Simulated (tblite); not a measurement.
# Geometry relaxation, with input and output: C₄H₉AlO₃Si (part 1 of 3)

System: C₄H₉AlO₃Si.
Method: GFN2-xTB geometry optimisation, gas phase (tblite 0.8.0).

It belongs to a series of runs on one base structure; here: H on C replaced by OSiH3.

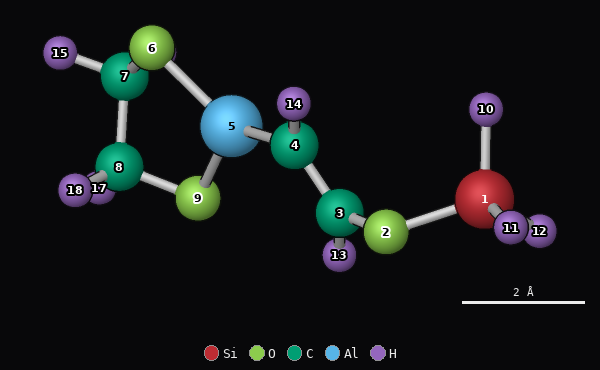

**Figure 1.** The structure as given in the input (ball-and-stick view, seen at a tilt; atoms are numbered from 1 in the order of the input). Sticks mark near contacts. Bond lengths as drawn: Al–C 1.94 Å, Al–O 1.85 to 1.87 Å, C–C 1.34 to 1.50 Å, C–H 1.08 to 1.14 Å, C–O 1.37 to 1.40 Å, H–Si 1.47 to 1.48 Å and O–Si 1.74 Å.

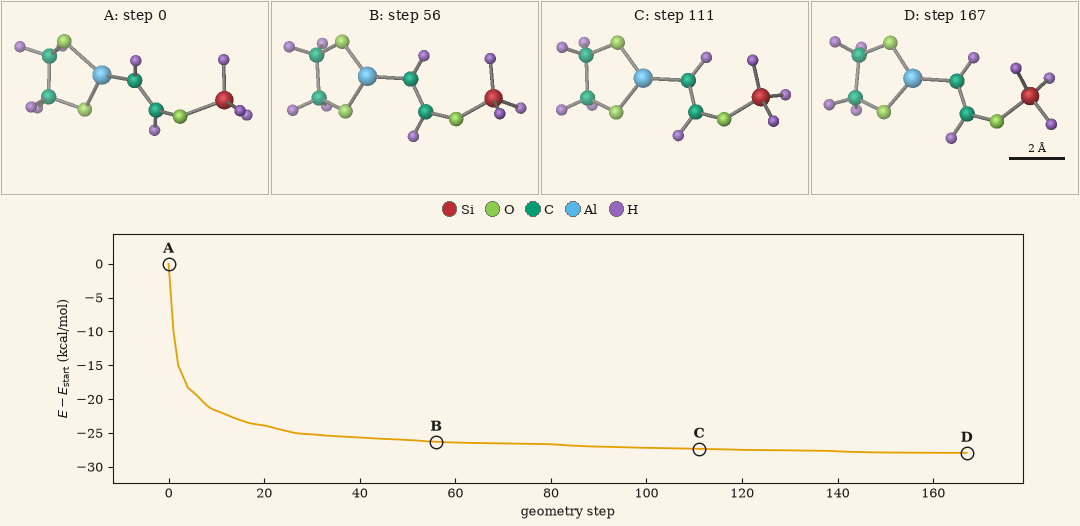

**Figure 2.** Frames of the relaxation (ball-and-stick view, seen at a tilt) above the curves, on which the letters mark them (steps are counted from 0).

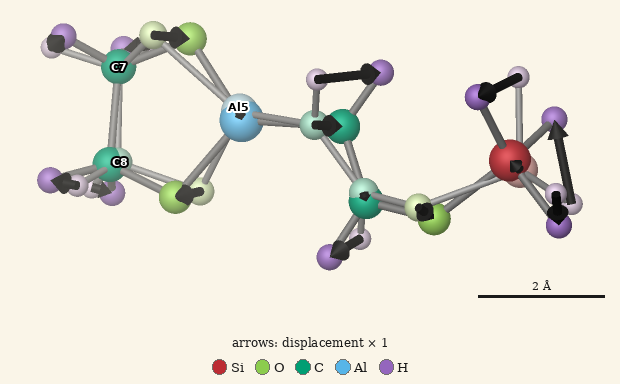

**Figure 3.** Start (faint) and end (solid) with the displacements as black arrows, at true length (ball-and-stick view, seen at a tilt). The two geometries are laid on each other by the best rigid fit. The atom that moves furthest after the best rigid fit is H14 (1.41 Å). By element the largest moves are H 1.41 Å, O 0.83 Å, C 0.61 Å, Si 0.26 Å, Al 0.13 Å. Among the contacts that change: Al5–O6 1.866 → 1.704 Å, Al5–O9 1.854 → 1.707 Å, Si1–O2 1.735 → 1.634 Å, C7–C8 1.497 → 1.574 Å. Among the angles that change: Al5–O9–C8 97.3° → 111.0°, Al5–O6–C7 97.8° → 111.1°, O2–Si1–H11 109.3° → 98.8°. The energy falls by 27.9 kcal/mol in 167 geometry steps. Largest force component: 2.4 eV/Å at the start, 0.009 eV/Å at the end. (Atoms are counted from 1 in the order of the input.)

The input that produced these results follows, with the program's output.

The input:
```
{"job": {"kind": "relax", "xc": "GFN2-xTB", "basis": "xTB"}, "charge": 0, "multiplicity": 1}
Si     4.314400    -0.684100    -0.436000
O      2.996900    -0.368300     0.648600
C      1.668600    -0.448800     0.344300
C      0.972000     0.558000    -0.208300
Al    -0.914800     0.300100    -0.584600
O     -2.184800     1.570200    -1.090500
C     -3.309700     0.762300    -0.986800
C     -3.201500    -0.076000     0.249100
O     -2.107300    -0.942800     0.100300
H      4.225200     0.237000    -1.595000
H      5.592700    -0.374900     0.244100
H      4.302900    -2.087900    -0.858800
H      1.145900    -1.383800     0.565100
H      1.473700     1.487000    -0.418600
H     -4.165600     1.487600    -0.810600
H     -3.524000     0.202800    -1.904100
H     -4.109500    -0.732700     0.279600
H     -3.183700     0.500500     1.185700
```

The first line tells a small driver script what to run in tblite; the rest is the geometry in Å.

Launched with:
```bash
OMP_NUM_THREADS=1 python <driver script> task.json out
```

The program's output:
```
step      E/eV     max force
  0    -767.72388    3.077
  1    -768.15366    1.852
  2    -768.37477    0.995
  3    -768.44462    1.102
  4    -768.51676    0.635
  5    -768.54353    0.445
  6    -768.56939    0.418
  7    -768.60167    0.644
  8    -768.63253    0.545
  9    -768.65319    0.308
 10    -768.66568    0.250
 11    -768.67711    0.353
 12    -768.68996    0.402
 13    -768.70345    0.273
 14    -768.71493    0.243
 15    -768.72520    0.332
 16    -768.73575    0.295
 17    -768.74490    0.222
 18    -768.75075    0.176
 19    -768.75488    0.177
 20    -768.75968    0.191
 21    -768.76649    0.213
 22    -768.77473    0.193
 23    -768.78297    0.199
 24    -768.79027    0.183
 25    -768.79743    0.172
 26    -768.80474    0.177
 27    -768.80995    0.155
 28    -768.81297    0.132
 29    -768.81506    0.141
 30    -768.81623    0.197
 31    -768.81920    0.119
 32    -768.82212    0.074
 33    -768.82445    0.098
 34    -768.82614    0.103
 35    -768.82742    0.091
 36    -768.82926    0.076
 37    -768.83074    0.084
 38    -768.83233    0.098
 39    -768.83433    0.095
 40    -768.83631    0.095
 41    -768.83804    0.097
 42    -768.83963    0.096
 43    -768.84147    0.102
 44    -768.84374    0.097
 45    -768.84593    0.105
 46    -768.84644    0.112
 47    -768.84855    0.099
 48    -768.84941    0.078
 49    -768.85105    0.070
 50    -768.85200    0.081
 51    -768.85401    0.096
 52    -768.85601    0.103
 53    -768.85887    0.108
 54    -768.86109    0.101
 55    -768.86273    0.090
 56    -768.86417    0.082
 57    -768.86571    0.097
 58    -768.86704    0.085
 59    -768.86800    0.072
 60    -768.86882    0.076
 61    -768.86954    0.061
 62    -768.87069    0.053
 63    -768.87129    0.046
 64    -768.87189    0.053
 65    -768.87230    0.051
 66    -768.87277    0.048
 67    -768.87321    0.059
 68    -768.87363    0.056
 69    -768.87402    0.048
 70    -768.87442    0.040
 71    -768.87478    0.036
 72    -768.87508    0.036
 73    -768.87534    0.042
 74    -768.87566    0.052
 75    -768.87609    0.053
 76    -768.87661    0.049
 77    -768.87717    0.056
 78    -768.87781    0.059
 79    -768.87863    0.108
 80    -768.87989    0.156
 81    -768.88152    0.225
 82    -768.88367    0.198
 83    -768.88593    0.121
 84    -768.88811    0.089
 85    -768.88907    0.105
 86    -768.89058    0.131
 87    -768.89212    0.095
 88    -768.89349    0.072
 89    -768.89419    0.079
 90    -768.89521    0.125
 91    -768.89621    0.070
 92    -768.89693    0.070
 93    -768.89752    0.048
 94    -768.89802    0.079
 95    -768.89872    0.060
 96    -768.89973    0.073
 97    -768.90073    0.061
 98    -768.90150    0.052
 99    -768.90211    0.061
100    -768.90263    0.056
101    -768.90317    0.050
102    -768.90367    0.093
103    -768.90409    0.064
104    -768.90465    0.084
105    -768.90525    0.068
106    -768.90597    0.061
107    -768.90655    0.062
108    -768.90724    0.059
109    -768.90786    0.073
110    -768.90854    0.076
111    -768.90914    0.072
112    -768.90984    0.070
113    -768.91050    0.055
114    -768.91103    0.047
115    -768.91143    0.061
116    -768.91196    0.078
117    -768.91279    0.085
118    -768.91390    0.072
119    -768.91497    0.064
120    -768.91577    0.057
121    -768.91617    0.045
122    -768.91662    0.044
123    -768.91689    0.039
124    -768.91731    0.043
125    -768.91754    0.051
126    -768.91807    0.044
127    -768.91855    0.038
128    -768.91884    0.037
129    -768.91903    0.035
130    -768.91922    0.032
131    -768.91948    0.047
132    -768.91980    0.056
133    -768.92013    0.047
134    -768.92043    0.038
135    -768.92074    0.049
136    -768.92111    0.054
137    -768.92164    0.054
138    -768.92250    0.079
139    -768.92371    0.085
140    -768.92516    0.106
141    -768.92642    0.131
142    -768.92782    0.093
143    -768.92870    0.088
144    -768.92974    0.055
145    -768.93051    0.065
146    -768.93119    0.058
147    -768.93160    0.070
148    -768.93202    0.048
149    -768.93244    0.044
150    -768.93263    0.046
151    -768.93292    0.059
152    -768.93316    0.041
153    -768.93346    0.034
154    -768.93368    0.037
155    -768.93386    0.029
156    -768.93402    0.038
157    -768.93421    0.035
158    -768.93439    0.028
159    -768.93452    0.019
160    -768.93459    0.021
161    -768.93463    0.014
162    -768.93465    0.013
163    -768.93469    0.014
164    -768.93472    0.013
165    -768.93477    0.014
166    -768.93481    0.012
167    -768.93484    0.010
```

Trajectory as extended XYZ (Å, eV, eV/Å), 27 of the 168 frames kept, from step=0 to step=167:
```
18
Properties=species:S:1:pos:R:3:forces:R:3 step=0 energy=-767.72388
Si    4.3144   -0.6841   -0.4360   -0.7900   0.6210   0.8000
O     2.9969   -0.3683    0.6486    0.7930  -0.6740  -1.3720
C     1.6686   -0.4488    0.3443    0.1680   0.5040  -0.2700
C     0.9720    0.5580   -0.2083    0.2180  -0.6010   0.1830
Al   -0.9148    0.3001   -0.5846   -1.9820   0.3320   0.6040
O    -2.1848    1.5702   -1.0905    2.3470  -1.5790  -0.0710
C    -3.3097    0.7623   -0.9868   -1.8430   2.4400   0.3390
C    -3.2015   -0.0760    0.2491   -1.4500  -2.1470   0.0990
O    -2.1073   -0.9428    0.1003    1.8950   1.4890  -0.4670
H     4.2252    0.2370   -1.5950   -0.1770  -0.2630   0.2520
H     5.5927   -0.3749    0.2441   -0.6280  -0.0590   0.1470
H     4.3029   -2.0879   -0.8588   -0.1700   0.1140   0.0660
H     1.1459   -1.3838    0.5651    0.4460   0.0720   0.1130
H     1.4737    1.4870   -0.4186    0.1650   0.1880  -0.1150
H    -4.1656    1.4876   -0.8106    0.3430  -0.5800  -0.3530
H    -3.5240    0.2028   -1.9041    0.1310  -0.2130   0.2330
H    -4.1095   -0.7327    0.2796    0.3040   0.2640   0.2050
H    -3.1837    0.5005    1.1857    0.2290   0.0930  -0.3920
18
Properties=species:S:1:pos:R:3:forces:R:3 step=6 energy=-768.56939
Si    4.2895   -0.6674   -0.4316   -0.0320   0.0520  -0.0280
O     3.0107   -0.4162    0.5495    0.1150   0.0640  -0.0350
C     1.6825   -0.4412    0.3103    0.1240  -0.1390   0.0380
C     0.9682    0.5543   -0.2034    0.1790   0.0330   0.0530
Al   -0.9223    0.3482   -0.4952   -0.4100   0.0290   0.0760
O    -2.0904    1.4436   -1.1146    0.0280   0.0960  -0.0180
C    -3.3500    0.8227   -0.9659   -0.0510   0.0160  -0.1240
C    -3.2455   -0.1306    0.2270    0.0110  -0.0650   0.1180
O    -2.0231   -0.8319    0.0951    0.0440  -0.0920   0.1480
H     4.1963    0.2159   -1.5820   -0.0660   0.0980  -0.2140
H     5.5086   -0.3712    0.2986   -0.1510   0.0770   0.3120
H     4.2788   -2.0584   -0.8485   -0.0330  -0.2210  -0.1090
H     1.2156   -1.3785    0.5865   -0.0480  -0.1290   0.0550
H     1.4719    1.4769   -0.4407    0.1590   0.1830  -0.1550
H    -4.1712    1.5407   -0.8337    0.3130   0.1000   0.0180
H    -3.5320    0.2222   -1.8555   -0.2360  -0.0390  -0.1920
H    -4.1136   -0.7993    0.2967    0.2640  -0.1180  -0.1130
H    -3.1827    0.4767    1.1309   -0.2120   0.0540   0.1700
18
Properties=species:S:1:pos:R:3:forces:R:3 step=13 energy=-768.70345
Si    4.2977   -0.6717   -0.4839   -0.1540   0.0030   0.1020
O     3.0361   -0.4205    0.5119   -0.1530   0.0570  -0.0160
C     1.7050   -0.4374    0.3137   -0.0410  -0.1530  -0.0510
C     0.9888    0.5612   -0.1974    0.2360   0.0910  -0.0210
Al   -0.9203    0.3794   -0.4331    0.2660  -0.0520  -0.0230
O    -2.0703    1.4056   -1.1573   -0.0400  -0.0330  -0.1690
C    -3.3373    0.8147   -0.9817   -0.1910   0.1710   0.0940
C    -3.2424   -0.1418    0.2367   -0.1810  -0.1070  -0.0120
O    -1.9876   -0.7910    0.2004   -0.0640   0.0860   0.1870
H     4.1758    0.2112   -1.6453    0.0890  -0.0440  -0.0320
H     5.3675   -0.3391    0.4397    0.0680   0.0110  -0.0320
H     4.2716   -2.0778   -0.8947    0.0790   0.0340  -0.0770
H     1.2378   -1.3738    0.6035   -0.0400  -0.0110   0.1030
H     1.5245    1.4579   -0.4900   -0.0110   0.0490  -0.0390
H    -4.0774    1.6096   -0.8145    0.0450  -0.1270   0.0820
H    -3.6281    0.2522   -1.8796    0.1200   0.0430   0.1060
H    -4.0404   -0.8942    0.2426    0.0420   0.0640  -0.1060
H    -3.3098    0.4618    1.1526   -0.0680  -0.0810  -0.0950
18
Properties=species:S:1:pos:R:3:forces:R:3 step=19 energy=-768.75488
Si    4.2823   -0.6717   -0.4860    0.0380  -0.0100   0.0050
O     3.0235   -0.4251    0.5102   -0.0300  -0.1690  -0.0430
C     1.6961   -0.4442    0.3109   -0.0170   0.0690   0.0130
C     1.0232    0.5752   -0.2187   -0.0550  -0.0100  -0.0680
Al   -0.8895    0.3782   -0.4296    0.0440   0.0570   0.0760
O    -2.0490    1.3501   -1.2153   -0.0300   0.0400   0.0210
C    -3.3288    0.8217   -0.9715   -0.0490   0.0200  -0.0050
C    -3.2584   -0.1509    0.2415   -0.0360  -0.0110   0.0120
O    -1.9689   -0.7106    0.3262    0.0010  -0.0010  -0.0070
H     4.2113    0.1784   -1.6790    0.0140   0.0270   0.0710
H     5.3047   -0.3217    0.4819    0.1540  -0.0070  -0.0700
H     4.3073   -2.0628   -0.9527    0.0080   0.0320   0.0570
H     1.2118   -1.3618    0.6445    0.0000   0.1340  -0.0160
H     1.5802    1.4566   -0.5279   -0.0390  -0.1130  -0.0030
H    -4.0401    1.6260   -0.7517    0.0850   0.0310  -0.0550
H    -3.6580    0.2848   -1.8652   -0.0750  -0.0370   0.0010
H    -4.0119   -0.9406    0.1534    0.0720  -0.0270  -0.0350
H    -3.4446    0.4246    1.1525   -0.0860  -0.0260   0.0450
18
Properties=species:S:1:pos:R:3:forces:R:3 step=26 energy=-768.80474
Si    4.3118   -0.6728   -0.4778    0.0920  -0.0400  -0.1180
O     3.0048   -0.5448    0.4710    0.0920   0.0170   0.1110
C     1.6839   -0.4417    0.3044   -0.0520   0.0060  -0.0200
C     1.0532    0.5817   -0.2674   -0.1140   0.0400   0.0580
Al   -0.8762    0.4362   -0.3611   -0.1360  -0.0350  -0.0340
O    -2.0442    1.2921   -1.2648    0.0320  -0.0730   0.0990
C    -3.3363    0.8341   -0.9586    0.1140  -0.0750  -0.0360
C    -3.2930   -0.1667    0.2516    0.1200   0.0950  -0.0210
O    -1.9669   -0.5830    0.4835   -0.0130   0.1300  -0.0320
H     4.2598    0.1912   -1.6582   -0.0200   0.0940   0.0480
H     5.3604   -0.3105    0.4658   -0.0490  -0.0240  -0.0330
H     4.3636   -2.0495   -0.9698    0.0610  -0.0570   0.0320
H     1.1325   -1.2826    0.7096   -0.0490  -0.0860   0.0640
H     1.6338    1.4192   -0.6318    0.0410  -0.0100  -0.1190
H    -3.9587    1.6981   -0.7276   -0.1510   0.0370   0.0840
H    -3.7487    0.3133   -1.8277    0.0030   0.0560  -0.0670
H    -3.9175   -1.0369    0.0292    0.0310  -0.0290   0.0410
H    -3.6710    0.3289    1.1532    0.0000  -0.0450  -0.0560
```

Timing: the GFN2-xTB geometry optimisation behind this (18 atoms in its input) needed 1.5 s (wall time) on one thread of Arm Neoverse V1, with a peak memory of 0.18 GiB. The host was shared with other jobs.
